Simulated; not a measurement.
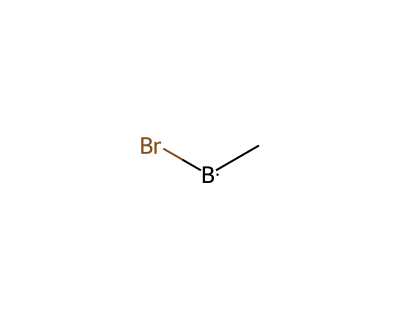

Structural formula above. State: neutral, doublet. Computed geometry: PBE-D4/def2-SVP optimisation. No frequency run is at hand to confirm it as a minimum.

What does the molecule look like in three dimensions?

Formula CH3BBr. As SMILES it reads `C[B]Br`. It has no ring. It is an open-shell species. Coordination: 1 C tetrahedral; 1 B bent.

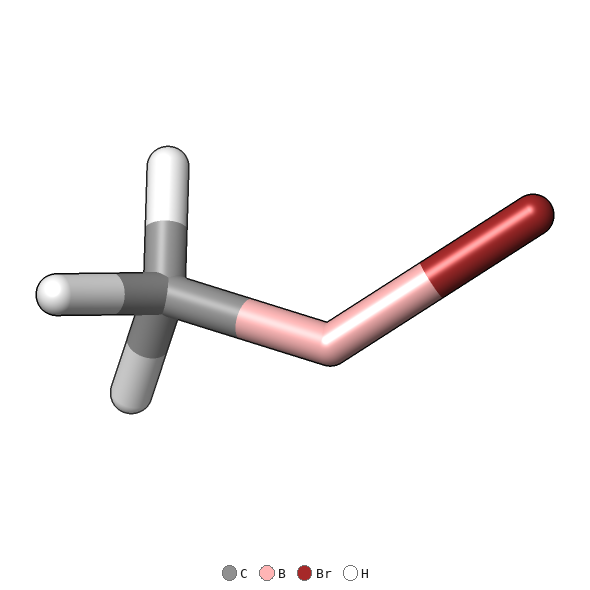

The calculation behind this (6 atoms in its input) took 4 s (wall time) on 4 threads (processor not recorded). The program was a development build.
